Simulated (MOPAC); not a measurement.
# Frequency calculation of B2O3 (part 1 of 2)

System: B2O3 (boron oxide (B2O3)), SMILES O=BOB=O.
Method: PM6-D3, closed shell, dispersion D3 (MOPAC 23.2.5).

The geometry was optimised with PM6-D3.

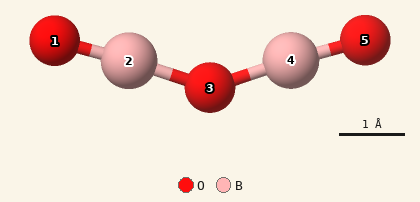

*The structure (ball-and-stick view, seen on its broad side; atoms are numbered from 1 in the order of the input).*

### The input (mol.mop)
```
PM6-D3 FORCE THERMO AUX(PRECISION=6) THREADS=1
boron oxide (B2O3)

O     -0.720028 1     0.366489 1    -2.284793 1
B     -0.516559 1     0.084117 1    -1.142710 1
O     -0.354046 1    -0.268312 1     0.121026 1
B      0.447709 1    -0.132756 1     1.163360 1
O      1.130006 1    -0.049603 1     2.139599 1
```

Command:
```bash
mopac mol.mop
```

### Log
```
MOPAC v23.2.5
PM6-D3 CALCULATION RESULTS

 *  PM6-D3     - CORRECT DISPERSION USING D3 METHOD
 *  FORCE      - FORCE CALCULATION SPECIFIED
 *  THREADS=1  - MULTI-THREADING NOT USED
 *  AUX        - OUTPUT AUXILIARY INFORMATION
 *  THERMO     - THERMODYNAMIC QUANTITIES TO BE CALCULATED
PM6-D3 FORCE THERMO AUX(PRECISION=6) THREADS=1
 boron oxide (B2O3)

   ATOM   CHEMICAL          X               Y               Z
  NUMBER   SYMBOL      (ANGSTROMS)     (ANGSTROMS)     (ANGSTROMS)

     1       O         -0.72002800  *   0.36648900  *  -2.28479300  *
     2       B         -0.51655900  *   0.08411700  *  -1.14271000  *
     3       O         -0.35404600  *  -0.26831200  *   0.12102600  *
     4       B          0.44770900  *  -0.13275600  *   1.16336000  *
     5       O          1.13000600  *  -0.04960300  *   2.13959900  *

          CARTESIAN COORDINATES

    NO.       ATOM           X           Y           Z

     1         O         -0.7200      0.3665     -2.2848
     2         B         -0.5166      0.0841     -1.1427
     3         O         -0.3540     -0.2683      0.1210
     4         B          0.4477     -0.1328      1.1634
     5         O          1.1300     -0.0496      2.1396

           Empirical Formula: O3 B2  =     5 atoms

      MOLECULAR POINT GROUP   :   C2v

      RHF CALCULATION, NO. OF DOUBLY OCCUPIED LEVELS = 12

          HEAT OF FORMATION =    -204.621446 KCALS/MOLE

          CARTESIAN COORDINATE DERIVATIVES

   NUMBER  ATOM         X            Y            Z

     1       O     -0.006876     0.000621    -0.000020
     2       B      0.000700    -0.001095     0.000046
     3       O      0.000716     0.004195     0.000075
     4       B     -0.000201    -0.001070    -0.000222
     5       O      0.005661    -0.002651     0.000120

 DIPOLE           X         Y         Z       TOTAL
 POINT-CHG.     0.109     0.404    -0.000     0.418
 HYBRID         0.055     0.204    -0.000     0.212
 SUM            0.165     0.608    -0.000     0.630

          GRADIENT NORM =   0.01038

          MOLECULAR WEIGHT =   69.62

          ROTATIONAL CONSTANTS IN CM(-1)

          A =    2.93313024   B =    0.07684057   C =    0.07487893

           PRINCIPAL MOMENTS OF INERTIA IN UNITS OF 10**(-40)*GRAM-CM**2

          A =        9.5436   B =      364.2965   C =      373.8402

          ORIENTATION OF MOLECULE IN FORCE CALCULATION

    NO.       ATOM         X         Y         Z

     1          O      -2.3922    0.3743    0.0000
     2          B      -1.1983    0.3743    0.0000
     3          O       0.1216    0.4486    0.0000
     4          B       1.2233   -0.2822   -0.0000
     5          O       2.2537   -0.8852   -0.0000

    FIRST DERIVATIVES WILL BE USED IN THE CALCULATION OF SECOND DERIVATIVES

          ESTIMATED TIME TO COMPLETE CALCULATION =        0.23 SECONDS

    FOR POINT-GROUP C2v  THERE ARE   4 UNIQUE SYMMETRY FUNCTIONS.

 STEP:   1 TIME =     0.00 SECS, INTEGRAL =      0.00 TIME LEFT: 172799.99
 STEP:   2 TIME =     0.00 SECS, INTEGRAL =      0.00 TIME LEFT: 172799.99
 STEP:   3 TIME =     0.00 SECS, INTEGRAL =      0.00 TIME LEFT: 172799.99
 STEP:   4 TIME =     0.00 SECS, INTEGRAL =      0.01 TIME LEFT: 172799.98
 STEP:   5 TIME =     0.00 SECS, INTEGRAL =      0.01 TIME LEFT: 172799.98
 STEP:   6 TIME =     0.00 SECS, INTEGRAL =      0.01 TIME LEFT: 172799.98
 STEP:   7 TIME =     0.00 SECS, INTEGRAL =      0.01 TIME LEFT: 172799.98
 STEP:   8 TIME =     0.00 SECS, INTEGRAL =      0.02 TIME LEFT: 172799.98
 STEP:   9 TIME =     0.00 SECS, INTEGRAL =      0.02 TIME LEFT: 172799.98
 STEP:  10                       INTEGRAL =      0.02 TIME LEFT: 172799.98
 STEP:  11                       INTEGRAL =      0.02 TIME LEFT: 172799.98
 STEP:  12                       INTEGRAL =      0.02 TIME LEFT: 172799.98
 STEP:  13                       INTEGRAL =      0.02 TIME LEFT: 172799.98
 STEP:  14                       INTEGRAL =      0.02 TIME LEFT: 172799.98
 STEP:  15                       INTEGRAL =      0.02 TIME LEFT: 172799.98

(To convert to Hartree/Bohr^2, multiply by (10^(-21) x N x a0^2)/(4.184 x 627.51) =  0.0642)

           FORCE MATRIX IN MILLIDYNES/ANGSTROM

                  O  1       B  2       O  3       B  4       O  5
 ------------------------------------------------------------------
     O    1  12.555430
     B    2  11.839611  18.569214
     O    3   0.914964   5.673661  11.922578
     B    4   0.274455   1.419498   5.672376  18.569214
     O    5   0.086666   0.274540   0.915187  11.839611  12.555430

          HEAT OF FORMATION =    -204.621446 KCALS/MOLE

          ZERO POINT ENERGY      10.854 KCAL/MOL

           NORMAL COORDINATE ANALYSIS (Total motion = 1 Angstrom)

   Root No.       1         2         3         4         5         6         7         8

                 1 A1      1 B2      1 A2      1 B1      2 A1      3 A1      2 B2      3 B2

                  52.2     403.6     408.7     412.2     432.8     718.6    1183.5    1970.5

           1    0.0821    0.0097   -0.0000   -0.0000   -0.0438    0.2478   -0.2349   -0.1394
           2   -0.2316   -0.1265    0.0000    0.0000   -0.1076   -0.0046   -0.0002   -0.0003
           3   -0.0000   -0.0000   -0.1302   -0.1153   -0.0000   -0.0000    0.0000    0.0000
           4    0.0811    0.0084    0.0000    0.0000   -0.0373    0.1616   -0.0205    0.3003
           5    0.0312    0.3578   -0.0000   -0.0000    0.3047    0.0025   -0.0201    0.0061
           6    0.0000    0.0000    0.3698    0.2984    0.0000   -0.0000   -0.0000   -0.0000
           7    0.0876    0.0295   -0.0000   -0.0000   -0.0402   -0.0474    0.4564   -0.1163
           8    0.3232   -0.0080    0.0000    0.0000   -0.1483   -0.1747   -0.1237    0.0315
           9    0.0000    0.0000    0.0000   -0.1727   -0.0000   -0.0000   -0.0000    0.0000
          10   -0.0542   -0.1735   -0.0000    0.0000    0.1861   -0.1382   -0.0075    0.2561
          11    0.0679   -0.3130    0.0000   -0.0000    0.2442    0.0837    0.0277   -0.1569
          12    0.0000   -0.0000   -0.3698    0.2984    0.0000    0.0000    0.0000   -0.0000
          13   -0.1878    0.0723    0.0000   -0.0000   -0.0166   -0.2162   -0.2026   -0.1202
          14   -0.1585    0.1042   -0.0000    0.0000   -0.1150    0.1212    0.1188    0.0706
          15   -0.0000    0.0000    0.1302   -0.1153   -0.0000    0.0000    0.0000    0.0000

   Root No.       9

                 4 A1

                2010.9

           1   -0.1559
           2    0.0004
           3    0.0000
           4    0.3290
           5   -0.0040
           6   -0.0000
           7   -0.0079
           8   -0.0291
           9   -0.0000
          10   -0.2859
          11    0.1627
          12    0.0000
          13    0.1348
          14   -0.0784
          15   -0.0000

           MASS-WEIGHTED COORDINATE ANALYSIS (NORMAL COORDINATES)

   Root No.       1         2         3         4         5         6         7         8

                 1 A1      1 B2      1 A2      1 B1      2 A1      3 A1      2 B2      3 B2

                  52.2     403.6     408.7     412.2     432.8     718.6    1183.5    1970.5

           1    0.1664    0.0215   -0.0000   -0.0000   -0.1038    0.5671   -0.4058   -0.3329
           2   -0.4698   -0.2785    0.0000    0.0000   -0.2551   -0.0106   -0.0004   -0.0006
           3   -0.0000   -0.0000   -0.2785   -0.2742   -0.0000   -0.0000    0.0000    0.0000
           4    0.1351    0.0152    0.0000    0.0000   -0.0726    0.3040   -0.0291    0.5895
           5    0.0520    0.6477   -0.0000   -0.0000    0.5938    0.0046   -0.0285    0.0119
           6    0.0000    0.0000    0.6500    0.5835    0.0000   -0.0000   -0.0000   -0.0000
           7    0.1777    0.0650   -0.0000   -0.0000   -0.0953   -0.1084    0.7885   -0.2779
           8    0.6555   -0.0176    0.0000    0.0000   -0.3515   -0.3999   -0.2138    0.0753
           9    0.0000    0.0000    0.0000   -0.4108   -0.0000   -0.0000   -0.0000    0.0000
          10   -0.0904   -0.3140   -0.0000    0.0000    0.3626   -0.2600   -0.0107    0.5028
          11    0.1131   -0.5667    0.0000   -0.0000    0.4758    0.1575    0.0393   -0.3080
          12    0.0000   -0.0000   -0.6500    0.5835    0.0000    0.0000    0.0000   -0.0000
          13   -0.3809    0.1592    0.0000   -0.0000   -0.0393   -0.4948   -0.3500   -0.2870
          14   -0.3214    0.2295   -0.0000    0.0000   -0.2726    0.2773    0.2053    0.1687
          15   -0.0000    0.0000    0.2785   -0.2742   -0.0000    0.0000    0.0000    0.0000

   Root No.       9

                 4 A1

                2010.9

           1   -0.3524
           2    0.0008
           3    0.0000
           4    0.6111
           5   -0.0074
           6   -0.0000
           7   -0.0178
           8   -0.0658
           9   -0.0000
          10   -0.5312
          11    0.3022
          12    0.0000
          13    0.3045
          14   -0.1773
          15   -0.0000

          DESCRIPTION OF VIBRATIONS

 VIBRATION          1    1A1         ATOM PAIR     ENERGY CONTRIBUTION    RADIAL
 FREQUENCY            52.18         O 3 -- B 4         +35.1% (508.7%)      1.6%
 TRANSITION DIPOLE   0.6532         B 2 -- O 3         +35.1% (508.7%)      1.6%
 TRAVEL (Ang.)       0.4898         O 1 -- B 2         +14.9% (332.1%)      0.4%
 REDUCED MASS        5.3879         B 4 -- O 5         +14.9% (332.1%)      0.4%
 EFFECTIVE MASS     36.8279
 FORCE CONSTANT      0.0086

 VIBRATION          2    1B2         ATOM PAIR     ENERGY CONTRIBUTION    RADIAL
 FREQUENCY           403.60         O 1 -- B 2         +28.9% ( 70.3%)      0.0%
 TRANSITION DIPOLE   1.0201         B 4 -- O 5         +28.9% ( 70.3%)      0.0%
 TRAVEL (Ang.)       0.2043         B 2 -- O 3         +21.1% ( 60.1%)      0.0%
 REDUCED MASS        4.0035         O 3 -- B 4         +21.1% ( 60.1%)      0.0%
 EFFECTIVE MASS     11.5933
 FORCE CONSTANT      0.3842

 VIBRATION          3    1A2         ATOM PAIR     ENERGY CONTRIBUTION    RADIAL
 FREQUENCY           408.69         O 1 -- B 2         +29.3% ( 67.9%)      0.0%
 TRANSITION DIPOLE   0.0000         B 4 -- O 5         +29.3% ( 67.9%)      0.0%
 TRAVEL (Ang.)       0.2018         B 2 -- O 3         +20.7% ( 57.0%)      0.0%
 REDUCED MASS        4.0509         O 3 -- B 4         +20.7% ( 57.0%)      0.0%
 EFFECTIVE MASS     11.5477
 FORCE CONSTANT      0.3987

 VIBRATION          4    1B1         ATOM PAIR     ENERGY CONTRIBUTION    RADIAL
 FREQUENCY           412.15         O 3 -- B 4         +25.8% ( 63.3%)      0.0%
 TRANSITION DIPOLE   3.6012         B 2 -- O 3         +25.8% ( 63.3%)      0.0%
 TRAVEL (Ang.)       0.2282         B 4 -- O 5         +24.2% ( 61.4%)      0.0%
 REDUCED MASS        3.1422         O 1 -- B 2         +24.2% ( 61.4%)      0.0%
 EFFECTIVE MASS     12.3564
 FORCE CONSTANT      0.3145

 VIBRATION          5    2A1         ATOM PAIR     ENERGY CONTRIBUTION    RADIAL
 FREQUENCY           432.83         O 3 -- B 4         +27.0% ( 67.6%)      0.6%
 TRANSITION DIPOLE   3.3146         B 2 -- O 3         +27.0% ( 67.6%)      0.6%
 TRAVEL (Ang.)       0.2195         B 4 -- O 5         +23.0% ( 62.5%)      0.1%
 REDUCED MASS        3.2340         O 1 -- B 2         +23.0% ( 62.5%)      0.1%
 EFFECTIVE MASS     12.2885
 FORCE CONSTANT      0.3570

 VIBRATION          6    3A1         ATOM PAIR     ENERGY CONTRIBUTION    RADIAL
 FREQUENCY           718.58         B 2 -- O 3         +33.6% ( 82.3%)     56.6%
 TRANSITION DIPOLE   0.8673         O 3 -- B 4         +33.6% ( 82.3%)     56.6%
 TRAVEL (Ang.)       0.1538         O 1 -- B 2         +16.4% ( 57.5%)     99.7%
 REDUCED MASS        3.9686         B 4 -- O 5         +16.4% ( 57.5%)     99.7%
 EFFECTIVE MASS     15.5119
 FORCE CONSTANT      1.2074

 VIBRATION          7    2B2         ATOM PAIR     ENERGY CONTRIBUTION    RADIAL
 FREQUENCY          1183.45         O 3 -- B 4         +41.3% ( 79.1%)     92.4%
 TRANSITION DIPOLE   3.6105         B 2 -- O 3         +41.3% ( 79.1%)     92.4%
 TRAVEL (Ang.)       0.0844         B 4 -- O 5          +8.7% ( 36.4%)     99.4%
 REDUCED MASS        7.9939         O 1 -- B 2          +8.7% ( 36.4%)     99.4%
 EFFECTIVE MASS     15.9823
 FORCE CONSTANT      6.5964

 VIBRATION          8    3B2         ATOM PAIR     ENERGY CONTRIBUTION    RADIAL
 FREQUENCY          1970.49         O 1 -- B 2         +28.3% ( 67.3%)    100.0%
 TRANSITION DIPOLE  11.7021         B 4 -- O 5         +28.3% ( 67.3%)    100.0%
 TRAVEL (Ang.)       0.1048         B 2 -- O 3         +21.7% ( 59.0%)     98.3%
 REDUCED MASS        3.1168         O 3 -- B 4         +21.7% ( 59.0%)     98.3%
 EFFECTIVE MASS     12.2836
 FORCE CONSTANT      7.1304

 VIBRATION          9    4A1         ATOM PAIR     ENERGY CONTRIBUTION    RADIAL
 FREQUENCY          2010.85         B 4 -- O 5         +31.7% ( 68.7%)    100.0%
 TRANSITION DIPOLE   2.2404         O 1 -- B 2         +31.7% ( 68.7%)    100.0%
 TRAVEL (Ang.)       0.0977         B 2 -- O 3         +18.3% ( 52.3%)     99.9%
 REDUCED MASS        3.5098         O 3 -- B 4         +18.3% ( 52.3%)     99.9%
 EFFECTIVE MASS     12.0363
 FORCE CONSTANT      8.3616
```

Timing: the MOPAC run behind this (5 atoms in its input) took 0.06 s of wall time on one thread of Arm Neoverse V2. The host was shared with other jobs, which can slow a run.
